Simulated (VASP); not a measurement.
**HfTeSe₅: geometry relaxation (part 1 of 9)**

System: HfTeSe₅ (P1, 14 atoms in the cell).
Method: Kohn-Sham DFT of a periodic cell, PBE, VASP PAW PBE potentials, recommended, no spin polarisation (VASP 6.6.1).

The structure was built on a prototype by a generator; it need not be a known phase. The run did not end well.

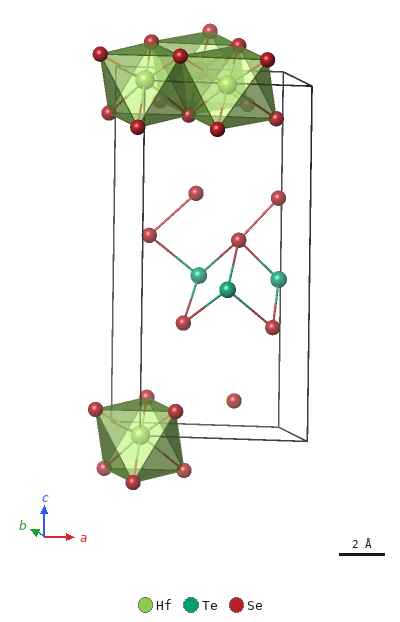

Figure 1. The structure as given in the input (polyhedral view of the cell of the calculation, seen slightly off an axis; polyhedra are completed across the faces of the cell). An atom can appear more than once, as a periodic image.

INCAR:
```
PREC     = Normal         # precision mode
ENCUT    = 520            # plane-wave cutoff, eV
EDIFF    = 1E-5           # SCF threshold, eV
ISMEAR   = 0              # smearing method
SIGMA    = 0.15           # smearing width, eV
LREAL    = Auto         
LASPH    = T              # aspherical terms in the spheres
NELM     = 80             # most SCF steps
ALGO     = Fast           # electronic algorithm
ISIF     = 3              # what is computed and relaxed
LWAVE    = F              # write WAVECAR
LCHARG   = F              # write CHGCAR
GGA      = PE             # functional
IBRION   = 2              # ionic algorithm
NSW      = 110            # ionic steps
EDIFFG   = -0.03          # ionic threshold
ISYM     = 0            
KPAR     = 8
```

KPOINTS:
```
Automatic mesh
0
Gamma
  7 7 2
```

POSCAR:
```
HfTeSe5
1.0
    7.6353704600      0.0011580300      0.0667242900
   -1.9083416800      3.2808856600     -0.0719030600
    0.1445564100     -0.2762897200     16.3387382100
Hf Te Se
2 2 10
Direct
    0.0101893300      0.0464829400      0.9999421400
    0.4936059500      0.9982897400      0.9958752500
    0.9782454600      0.9379842600      0.4178747900
    0.5131964200      0.0101034400      0.4187276300
    0.1401154000      0.5938153100      0.0868617500
    0.6728156800      0.6582316500      0.0825733800
    0.3237925900      0.3392592700      0.8940840100
    0.8509381700      0.3595621900      0.8915438700
    0.1539234800      0.6634969700      0.5398833300
    0.6910554300      0.6766107500      0.5342067100
    0.3040789100      0.3145887600      0.3094242100
    0.8525821300      0.3939102200      0.3022673400
    0.9787088600      0.9851144100      0.6448759600
    0.4856967000      0.9850782400      0.6506677300
```

Launched with:
```bash
cat potpaw_PBE.64/Hf_pv/POTCAR potpaw_PBE.64/Te/POTCAR potpaw_PBE.64/Se/POTCAR > POTCAR
mpirun -np 8 vasp_std > vasp.out
```

OSZICAR:
```
N       E                     dE             d eps       ncg     rms          rms(c)
DAV:   1     0.559670618646E+03    0.55967E+03   -0.39584E+04  5804   0.142E+03
DAV:   2    -0.109857895180E+02   -0.57066E+03   -0.55632E+03  6835   0.268E+02
DAV:   3    -0.660040169680E+02   -0.55018E+02   -0.53700E+02  6600   0.759E+01
DAV:   4    -0.681180574165E+02   -0.21140E+01   -0.20830E+01  7344   0.149E+01
DAV:   5    -0.681802473868E+02   -0.62190E-01   -0.61913E-01  7709   0.250E+00    0.685E+01
RMM:   6    -0.651883896841E+02    0.29919E+01   -0.13220E+01  6474   0.770E+00    0.500E+01
RMM:   7    -0.823334348529E+02   -0.17145E+02   -0.49411E+01  8081   0.128E+01    0.161E+01
RMM:   8    -0.691243359582E+02    0.13209E+02   -0.15185E+01  6289   0.763E+00    0.962E+00
RMM:   9    -0.646375586902E+02    0.44868E+01   -0.44089E+00  5646   0.464E+00    0.493E+00
RMM:  10    -0.645547057217E+02    0.82853E-01   -0.29394E+00  6005   0.325E+00    0.404E+00
RMM:  11    -0.642555441937E+02    0.29916E+00   -0.67702E-01  6067   0.186E+00    0.149E+00
RMM:  12    -0.642231901739E+02    0.32354E-01   -0.20109E-01  6901   0.799E-01    0.814E-01
RMM:  13    -0.642621635469E+02   -0.38973E-01   -0.55575E-02  5827   0.501E-01    0.116E+00
RMM:  14    -0.642240332118E+02    0.38130E-01   -0.60833E-02  6321   0.436E-01    0.210E-01
RMM:  15    -0.642247319713E+02   -0.69876E-03   -0.15834E-02  7195   0.195E-01    0.129E-01
RMM:  16    -0.642250622954E+02   -0.33032E-03   -0.27381E-03  6888   0.933E-02    0.123E-01
RMM:  17    -0.642250857936E+02   -0.23498E-04   -0.88834E-04  7005   0.528E-02    0.883E-02
RMM:  18    -0.642249698273E+02    0.11597E-03   -0.50857E-04  6073   0.354E-02    0.156E-02
RMM:  19    -0.642249878612E+02   -0.18034E-04   -0.14840E-04  4903   0.196E-02    0.177E-02
RMM:  20    -0.642249885015E+02   -0.64034E-06   -0.68540E-05  3896   0.105E-02
   1 F= -.64224989E+02 E0= -.64178058E+02  d E =-.642250E+02
       N       E                     dE             d eps       ncg     rms          rms(c)
DAV:   1    -0.625667092839E+02    0.16583E+01   -0.56188E+02  5500   0.773E+01    0.300E+01
RMM:   2    -0.650606680372E+02   -0.24940E+01   -0.42183E+01  5765   0.205E+01    0.143E+01
RMM:   3    -0.654963444610E+02   -0.43568E+00   -0.99460E+00  7486   0.895E+00    0.871E+00
RMM:   4    -0.656865016975E+02   -0.19016E+00   -0.14856E+00  6445   0.364E+00    0.736E+00
RMM:   5    -0.654388929447E+02    0.24761E+00   -0.58902E-01  6216   0.211E+00    0.558E+00
RMM:   6    -0.653673118466E+02    0.71581E-01   -0.28130E-01  6576   0.147E+00    0.363E+00
RMM:   7    -0.654039996337E+02   -0.36688E-01   -0.23517E-01  6191   0.930E-01    0.247E+00
RMM:   8    -0.653318482435E+02    0.72151E-01   -0.12842E-01  6738   0.801E-01    0.645E-01
RMM:   9    -0.653340491623E+02   -0.22009E-02   -0.29847E-02  7724   0.390E-01    0.622E-01
RMM:  10    -0.653328725734E+02    0.11766E-02   -0.11529E-02  7626   0.222E-01    0.253E-01
RMM:  11    -0.653328863861E+02   -0.13813E-04   -0.21016E-03  6607   0.105E-01    0.137E-01
RMM:  12    -0.653329293874E+02   -0.43001E-04   -0.10937E-03  7243   0.609E-02    0.998E-02
RMM:  13    -0.653329472589E+02   -0.17871E-04   -0.28562E-04  5966   0.295E-02    0.556E-02
RMM:  14    -0.653329528659E+02   -0.56070E-05   -0.15666E-04  5667   0.227E-02    0.299E-02
RMM:  15    -0.653329558078E+02   -0.29419E-05   -0.45959E-05  3863   0.108E-02
   2 F= -.65332956E+02 E0= -.65278488E+02  d E =-.110797E+01
       N       E                     dE             d eps       ncg     rms          rms(c)
DAV:   1    -0.652950706007E+02    0.37882E-01   -0.85818E+01  5500   0.300E+01    0.813E+00
RMM:   2    -0.654908957013E+02   -0.19583E+00   -0.42976E+00  6498   0.691E+00    0.348E+00
RMM:   3    -0.655441599895E+02   -0.53264E-01   -0.97477E-01  7483   0.311E+00    0.235E+00
RMM:   4    -0.655495132156E+02   -0.53532E-02   -0.19459E-01  6702   0.131E+00    0.220E+00
RMM:   5    -0.655205090802E+02    0.29004E-01   -0.49080E-02  6194   0.631E-01    0.134E+00
RMM:   6    -0.655240734326E+02   -0.35644E-02   -0.33523E-02  6264   0.479E-01    0.547E-01
RMM:   7    -0.655187061812E+02    0.53673E-02   -0.16381E-02  6367   0.300E-01    0.320E-01
RMM:   8    -0.655170231994E+02    0.16830E-02   -0.72864E-03  6753   0.200E-01    0.221E-01
RMM:   9    -0.655171648570E+02   -0.14166E-03   -0.18793E-03  7495   0.988E-02    0.149E-01
RMM:  10    -0.655171670753E+02   -0.22182E-05   -0.74942E-04  7101   0.585E-02    0.773E-02
RMM:  11    -0.655171543800E+02    0.12695E-04   -0.16023E-04  5508   0.314E-02    0.322E-02
RMM:  12    -0.655171589414E+02   -0.45614E-05   -0.10165E-04  5201   0.193E-02    0.231E-02
RMM:  13    -0.655171589597E+02   -0.18273E-07   -0.17216E-05  3572   0.916E-03
   3 F= -.65517159E+02 E0= -.65464922E+02  d E =-.129217E+01
       N       E                     dE             d eps       ncg     rms          rms(c)
DAV:   1    -0.660180456784E+02   -0.50089E+00   -0.21739E+01  5528   0.170E+01    0.874E+00
RMM:   2    -0.658410828784E+02    0.17696E+00   -0.11521E+00  5800   0.391E+00    0.347E+00
RMM:   3    -0.657719815528E+02    0.69101E-01   -0.37713E-01  5595   0.210E+00    0.120E+00
RMM:   4    -0.657616617578E+02    0.10320E-01   -0.12064E-01  6527   0.105E+00    0.903E-01
RMM:   5    -0.657519226586E+02    0.97391E-02   -0.26200E-02  6433   0.503E-01    0.642E-01
RMM:   6    -0.657533275422E+02   -0.14049E-02   -0.94103E-03  6740   0.265E-01    0.277E-01
RMM:   7    -0.657527839113E+02    0.54363E-03   -0.34534E-03  6087   0.159E-01    0.174E-01
RMM:   8    -0.657523372805E+02    0.44663E-03   -0.17085E-03  6048   0.118E-01    0.101E-01
RMM:   9    -0.657523685249E+02   -0.31244E-04   -0.79590E-04  7094   0.715E-02    0.694E-02
RMM:  10    -0.657523639633E+02    0.45616E-05   -0.16423E-04  5881   0.337E-02    0.325E-02
RMM:  11    -0.657523680856E+02   -0.41223E-05   -0.65607E-05  4769   0.189E-02
   4 F= -.65752368E+02 E0= -.65706100E+02  d E =-.235209E+00
       N       E                     dE             d eps       ncg     rms          rms(c)
DAV:   1    -0.657613936110E+02   -0.90296E-02   -0.43371E-01  6200   0.240E+00    0.131E+00
RMM:   2    -0.657579708227E+02    0.34228E-02   -0.23821E-02  5890   0.564E-01    0.522E-01
RMM:   3    -0.657566432865E+02    0.13275E-02   -0.79128E-03  5685   0.302E-01    0.171E-01
RMM:   4    -0.657563494467E+02    0.29384E-03   -0.26147E-03  6590   0.150E-01    0.128E-01
RMM:   5    -0.657561619097E+02    0.18754E-03   -0.55545E-04  6479   0.716E-02    0.934E-02
RMM:   6    -0.657562064895E+02   -0.44580E-04   -0.22974E-04  6474   0.389E-02    0.482E-02
RMM:   7    -0.657561784584E+02    0.28031E-04   -0.76900E-05  4664   0.238E-02    0.267E-02
RMM:   8    -0.657561718271E+02    0.66314E-05   -0.37456E-05  3923   0.171E-02
   5 F= -.65756172E+02 E0= -.65710617E+02  d E =-.239013E+00
       N       E                     dE             d eps       ncg     rms          rms(c)
DAV:   1    -0.658807914304E+02   -0.12461E+00   -0.13533E+01  5500   0.126E+01    0.346E+00
RMM:   2    -0.659215685098E+02   -0.40777E-01   -0.80202E-01  5658   0.310E+00    0.160E+00
RMM:   3    -0.659333202622E+02   -0.11752E-01   -0.15938E-01  6623   0.133E+00    0.109E+00
RMM:   4    -0.659165485424E+02    0.16772E-01   -0.43776E-02  6430   0.602E-01    0.725E-01
RMM:   5    -0.659153908506E+02    0.11577E-02   -0.14598E-02  6346   0.310E-01    0.401E-01
RMM:   6    -0.659157124149E+02   -0.32156E-03   -0.67549E-03  5968   0.193E-01    0.282E-01
RMM:   7    -0.659143863238E+02    0.13261E-02   -0.18245E-03  5818   0.120E-01    0.116E-01
RMM:   8    -0.659144138956E+02   -0.27572E-04   -0.93470E-04  7332   0.647E-02    0.636E-02
RMM:   9    -0.659144316726E+02   -0.17777E-04   -0.26380E-04  6580   0.350E-02    0.510E-02
RMM:  10    -0.659144270630E+02    0.46096E-05   -0.70767E-05  5001   0.200E-02
   6 F= -.65914427E+02 E0= -.65870212E+02  d E =-.158255E+00
       N       E                     dE             d eps       ncg     rms          rms(c)
DAV:   1    -0.659300802715E+02   -0.15649E-01   -0.18962E+01  5500   0.150E+01    0.389E+00
RMM:   2    -0.659864710997E+02   -0.56391E-01   -0.11193E+00  5669   0.367E+00    0.181E+00
RMM:   3    -0.659963149927E+02   -0.98439E-02   -0.20896E-01  6718   0.155E+00    0.123E+00
RMM:   4    -0.659822797406E+02    0.14035E-01   -0.59027E-02  6650   0.688E-01    0.851E-01
RMM:   5    -0.659793753258E+02    0.29044E-02   -0.16400E-02  6138   0.358E-01    0.455E-01
RMM:   6    -0.659803618417E+02   -0.98652E-03   -0.10075E-02  6031   0.231E-01    0.224E-01
RMM:   7    -0.659788859764E+02    0.14759E-02   -0.29308E-03  6099   0.137E-01    0.148E-01
RMM:   8    -0.659788438166E+02    0.42160E-04   -0.10071E-03  7217   0.710E-02    0.866E-02
RMM:   9    -0.659788719293E+02   -0.28113E-04   -0.41302E-04  6505   0.446E-02    0.626E-02
RMM:  10    -0.659788597795E+02    0.12150E-04   -0.13029E-04  5240   0.283E-02    0.169E-02
RMM:  11    -0.659788668729E+02   -0.70934E-05   -0.61309E-05  4606   0.158E-02
   7 F= -.65978867E+02 E0= -.65935533E+02  d E =-.222695E+00
       N       E                     dE             d eps       ncg     rms          rms(c)
DAV:   1    -0.660535427550E+02   -0.74683E-01   -0.13296E+01  5822   0.126E+01    0.268E+00
RMM:   2    -0.661119968237E+02   -0.58454E-01   -0.78239E-01  5957   0.310E+00    0.104E+00
RMM:   3    -0.661300602980E+02   -0.18063E-01   -0.14802E-01  7027   0.129E+00    0.916E-01
RMM:   4    -0.661168812441E+02    0.13179E-01   -0.42864E-02  6487   0.527E-01    0.625E-01
RMM:   5    -0.661163086731E+02    0.57257E-03   -0.10955E-02  6431   0.275E-01    0.432E-01
RMM:   6    -0.661157439687E+02    0.56470E-03   -0.59542E-03  5894   0.195E-01    0.187E-01
RMM:   7    -0.661153451064E+02    0.39886E-03   -0.19296E-03  6359   0.117E-01    0.936E-02
RMM:   8    -0.661153617935E+02   -0.16687E-04   -0.90375E-04  6540   0.640E-02    0.478E-02
RMM:   9    -0.661153833002E+02   -0.21507E-04   -0.28573E-04  6790   0.335E-02    0.480E-02
RMM:  10    -0.661153794497E+02    0.38505E-05   -0.59313E-05  4283   0.156E-02
   8 F= -.66115379E+02 E0= -.66074460E+02  d E =-.136513E+00
       N       E                     dE             d eps       ncg     rms          rms(c)
DAV:   1    -0.656241196204E+02    0.49126E+00   -0.11929E+02  5556   0.377E+01    0.101E+01
RMM:   2    -0.661602313289E+02   -0.53611E+00   -0.72192E+00  5882   0.951E+00    0.301E+00
RMM:   3    -0.662263898711E+02   -0.66159E-01   -0.11818E+00  7137   0.387E+00    0.257E+00
RMM:   4    -0.662439259535E+02   -0.17536E-01   -0.30464E-01  6927   0.151E+00    0.223E+00
RMM:   5    -0.662067114367E+02    0.37215E-01   -0.71014E-02  5784   0.801E-01    0.136E+00
RMM:   6    -0.662022397600E+02    0.44717E-02   -0.44590E-02  5789   0.630E-01    0.399E-01
RMM:   7    -0.662022347330E+02    0.50270E-05   -0.11192E-02  6930   0.290E-01    0.303E-01
RMM:   8    -0.662021006681E+02    0.13406E-03   -0.54375E-03  6251   0.178E-01    0.163E-01
RMM:   9    -0.662021782806E+02   -0.77612E-04   -0.14248E-03  7419   0.889E-02    0.115E-01
RMM:  10    -0.662021346840E+02    0.43597E-04   -0.37328E-04  6263   0.442E-02    0.467E-02
RMM:  11    -0.662021524425E+02   -0.17759E-04   -0.22038E-04  6027   0.320E-02    0.336E-02
RMM:  12    -0.662021447602E+02    0.76823E-05   -0.51098E-05  4423   0.173E-02
   9 F= -.66202145E+02 E0= -.66168022E+02  d E =-.223278E+00
       N       E                     dE             d eps       ncg     rms          rms(c)
DAV:   1    -0.660950661530E+02    0.10709E+00   -0.32761E+01  5598   0.200E+01    0.401E+00
RMM:   2    -0.662353094355E+02   -0.14024E+00   -0.20645E+00  5851   0.499E+00    0.159E+00
RMM:   3    -0.662500213443E+02   -0.14712E-01   -0.34108E-01  7000   0.207E+00    0.112E+00
RMM:   4    -0.662554875472E+02   -0.54662E-02   -0.79027E-02  7330   0.788E-01    0.907E-01
RMM:   5    -0.662534328521E+02    0.20547E-02   -0.19211E-02  5840   0.398E-01    0.610E-01
RMM:   6    -0.662508040619E+02    0.26288E-02   -0.10914E-02  5868   0.274E-01    0.219E-01
RMM:   7    -0.662502082153E+02    0.59585E-03   -0.31132E-03  6376   0.154E-01    0.113E-01
RMM:   8    -0.662502040805E+02    0.41348E-05   -0.13420E-03  6792   0.850E-02    0.615E-02
RMM:   9    -0.662502463221E+02   -0.42242E-04   -0.41701E-04  7122   0.439E-02    0.493E-02
RMM:  10    -0.662502369136E+02    0.94086E-05   -0.10571E-04  5239   0.251E-02    0.132E-02
RMM:  11    -0.662502401546E+02   -0.32411E-05   -0.42924E-05  4217   0.147E-02
  10 F= -.66250240E+02 E0= -.66212284E+02  d E =-.271373E+00
       N       E                     dE             d eps       ncg     rms          rms(c)
DAV:   1    -0.662317849953E+02    0.18452E-01   -0.68429E+00  5864   0.908E+00    0.192E+00
RMM:   2    -0.662608580589E+02   -0.29073E-01   -0.40926E-01  5953   0.224E+00    0.715E-01
RMM:   3    -0.662653876353E+02   -0.45296E-02   -0.68618E-02  7042   0.920E-01    0.524E-01
RMM:   4    -0.662649796947E+02    0.40794E-03   -0.20001E-02  7026   0.363E-01    0.442E-01
RMM:   5    -0.662635871886E+02    0.13925E-02   -0.37024E-03  5965   0.182E-01    0.279E-01
RMM:   6    -0.662634373961E+02    0.14979E-03   -0.24398E-03  5814   0.139E-01    0.943E-02
RMM:   7    -0.662633753144E+02    0.62082E-04   -0.67321E-04  6630   0.718E-02    0.612E-02
RMM:   8    -0.662633736702E+02    0.16442E-05   -0.33729E-04  6028   0.434E-02    0.343E-02
RMM:   9    -0.662633786830E+02   -0.50128E-05   -0.88558E-05  5150   0.214E-02
  11 F= -.66263379E+02 E0= -.66227141E+02  d E =-.284512E+00
       N       E                     dE             d eps       ncg     rms          rms(c)
DAV:   1    -0.663240196646E+02   -0.60646E-01   -0.16540E+01  5598   0.137E+01    0.379E+00
RMM:   2    -0.663579378409E+02   -0.33918E-01   -0.94230E-01  5774   0.332E+00    0.129E+00
RMM:   3    -0.663741181831E+02   -0.16180E-01   -0.18258E-01  6669   0.141E+00    0.990E-01
RMM:   4    -0.663519908939E+02    0.22127E-01   -0.47124E-02  6120   0.592E-01    0.725E-01
RMM:   5    -0.663491672280E+02    0.28237E-02   -0.11360E-02  6595   0.316E-01    0.438E-01
RMM:   6    -0.663483324439E+02    0.83478E-03   -0.65906E-03  6134   0.244E-01    0.212E-01
RMM:   7    -0.663483202150E+02    0.12229E-04   -0.17936E-03  6698   0.123E-01    0.154E-01
RMM:   8    -0.663483121403E+02    0.80747E-05   -0.91810E-04  6874   0.742E-02    0.947E-02
RMM:   9    -0.663483164434E+02   -0.43030E-05   -0.19809E-04  6139   0.380E-02    0.537E-02
RMM:  10    -0.663483129430E+02    0.35004E-05   -0.85066E-05  5304   0.225E-02
  12 F= -.66348313E+02 E0= -.66316085E+02  d E =-.849343E-01
       N       E                     dE             d eps       ncg     rms          rms(c)
DAV:   1    -0.663491624695E+02   -0.84603E-03   -0.24974E-01  6314   0.168E+00    0.451E-01
RMM:   2    -0.663495932396E+02   -0.43077E-03   -0.14227E-02  5759   0.404E-01    0.156E-01
RMM:   3    -0.663496060641E+02   -0.12824E-04   -0.25370E-03  6645   0.171E-01    0.875E-02
RMM:   4    -0.663495846676E+02    0.21396E-04   -0.66942E-04  6543   0.700E-02    0.827E-02
RMM:   5    -0.663495238455E+02    0.60822E-04   -0.14344E-04  5656   0.356E-02    0.533E-02
RMM:   6    -0.663495153192E+02    0.85262E-05   -0.78682E-05  5189   0.262E-02
  13 F= -.66349515E+02 E0= -.66317837E+02  d E =-.861366E-01
       N       E                     dE             d eps       ncg     rms          rms(c)
DAV:   1    -0.665068392676E+02   -0.15732E+00   -0.14989E+01  5500   0.136E+01    0.434E+00
RMM:   2    -0.665023820832E+02    0.44572E-02   -0.77328E-01  5968   0.321E+00    0.170E+00
RMM:   3    -0.665380803116E+02   -0.35698E-01   -0.22807E-01  6768   0.150E+00    0.137E+00
RMM:   4    -0.664797948115E+02    0.58286E-01   -0.44167E-02  5745   0.643E-01    0.840E-01
RMM:   5    -0.664777276286E+02    0.20672E-02   -0.16040E-02  6621   0.360E-01    0.437E-01
RMM:   6    -0.664767174365E+02    0.10102E-02   -0.66628E-03  6024   0.259E-01    0.229E-01
RMM:   7    -0.664766807206E+02    0.36716E-04   -0.18266E-03  7078   0.125E-01    0.147E-01
RMM:   8    -0.664767231561E+02   -0.42436E-04   -0.82122E-04  7080   0.715E-02    0.138E-01
RMM:   9    -0.664767018266E+02    0.21330E-04   -0.18059E-04  5845   0.402E-02    0.457E-02
RMM:  10    -0.664767027976E+02   -0.97096E-06   -0.15067E-04  5893   0.287E-02    0.383E-02
RMM:  11    -0.664767029276E+02   -0.13004E-06   -0.20375E-05  3568   0.131E-02
  14 F= -.66476703E+02 E0= -.66446243E+02  d E =-.127188E+00
       N       E                     dE             d eps       ncg     rms          rms(c)
DAV:   1    -0.664937741317E+02   -0.17071E-01   -0.25199E+00  5850   0.559E+00    0.173E+00
RMM:   2    -0.664929395861E+02    0.83455E-03   -0.12955E-01  5960   0.131E+00    0.667E-01
RMM:   3    -0.664978002199E+02   -0.48606E-02   -0.36635E-02  6744   0.608E-01    0.526E-01
RMM:   4    -0.664895112908E+02    0.82889E-02   -0.70281E-03  5795   0.258E-01    0.330E-01
RMM:   5    -0.664891344148E+02    0.37688E-03   -0.25067E-03  6578   0.146E-01    0.169E-01
RMM:   6    -0.664889883451E+02    0.14607E-03   -0.10866E-03  6071   0.105E-01    0.898E-02
RMM:   7    -0.664889865834E+02    0.17617E-05   -0.30214E-04  7030   0.497E-02    0.566E-02
RMM:   8    -0.664889965468E+02   -0.99633E-05   -0.14491E-04  6109   0.293E-02    0.562E-02
RMM:   9    -0.664889894479E+02    0.70988E-05   -0.31131E-05  3779   0.167E-02
  15 F= -.66488989E+02 E0= -.66458876E+02  d E =-.139474E+00
       N       E                     dE             d eps       ncg     rms          rms(c)
DAV:   1    -0.665448137474E+02   -0.55817E-01   -0.99837E+00  5500   0.109E+01    0.436E+00
RMM:   2    -0.665394055045E+02    0.54082E-02   -0.52955E-01  5563   0.255E+00    0.163E+00
RMM:   3    -0.665416621393E+02   -0.22566E-02   -0.12302E-01  5766   0.117E+00    0.816E-01
```

Cost: the PBE cell relaxation behind this (14 atoms in its input) lasted 58 min of wall time on 8 MPI ranks of Intel Xeon 6975P-C (Granite Rapids). The host was shared, so the time is rough.
